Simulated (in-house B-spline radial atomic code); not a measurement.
## Run report: Es⁶⁺, RPA and GW calculation

System: Es⁶⁺, configuration [Rn] 5f7.
Method: RPA, second-order and SOSEX correlation energies and G0W0 (contour deformation) on a scalar-relativistic (spin-free one-electron X2C) mean field, all electrons, B-spline basis (in-house B-spline radial atomic code).

Input:
```
Z = 99
electrons = 93.0
configuration = [Rn] 5f7
hamiltonian = x2c
method = r2scan
lmax = 9
rms_radius = 5.850476623640732
spin_polarised = True
box_radius = 9.29
intervals = 66
```

The run was one of a batch that the task file lists, launched with:
```bash
python <driver script> task.json out
```

The program writes its results to a structured record and prints no log; tables and figures of this report are taken from that record.

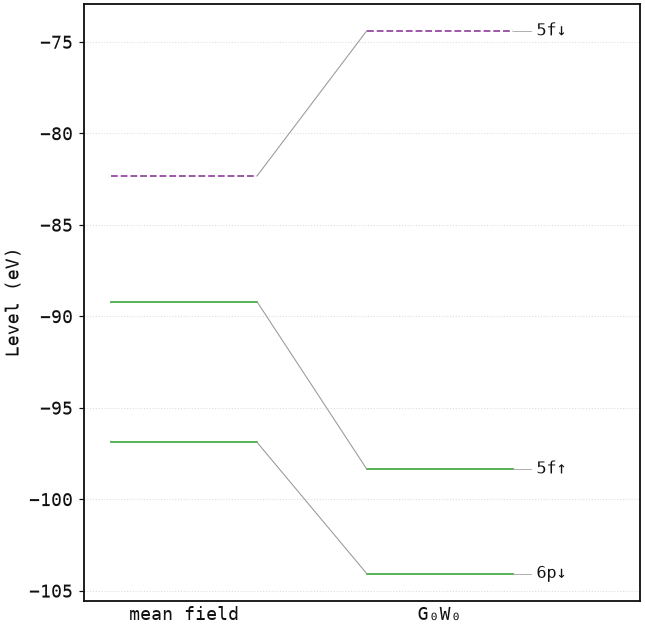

Fig. 1: Mean-field and G₀W₀ levels (solid occupied, dashed empty) for Es⁶⁺ ([Rn] 5f⁷). All-electron spherical atom, scalar X2C, r2SCAN start, no spin-orbit coupling, Breit or QED terms; computed with a B-spline radial code. The quasi-particle equation is solved at full frequency; levels of low quasi-particle weight Z are left out. Σ columns are in eV, and Σc holds an estimate for the angular momenta beyond the basis. G₀W₀ moves the highest occupied level, 5f↑, from −89.22 to −98.35 eV (renormalisation factor Z = 0.92). The empty level 5f↓ goes from −82.33 to −74.41 eV.

```csv
Level,Mean field (eV),Σx − vxc (eV),Σc (eV),Z,G₀W₀ (eV)
5f↓,−82.33,14.40,−6.48,0.93,−74.41
5f↑,−89.22,−10.07,0.94,0.92,−98.35
6p↓,−96.90,−5.95,−1.22,0.93,−104.07
```

Key numbers:

- outcome: converged
- mean-field total energy: −33832.94982 hartree
- total energy with exact exchange alone: −33824.03488 hartree
- exact exchange energy: −546.92695 hartree
- RPA correlation, extrapolated in the angular momentum of the empty orbitals: −8.74990 hartree
- RPA correlation, as summed: −8.48337 hartree
- direct second-order term: −9.85427 hartree
- second-order exchange term: 2.42739 hartree
- SOSEX term: 2.29886 hartree
- hardware: 1 CPU thread, shared host
- wall time: 8.9 s

Notes:

Limits: spin-orbit coupling, Breit and QED terms are absent.
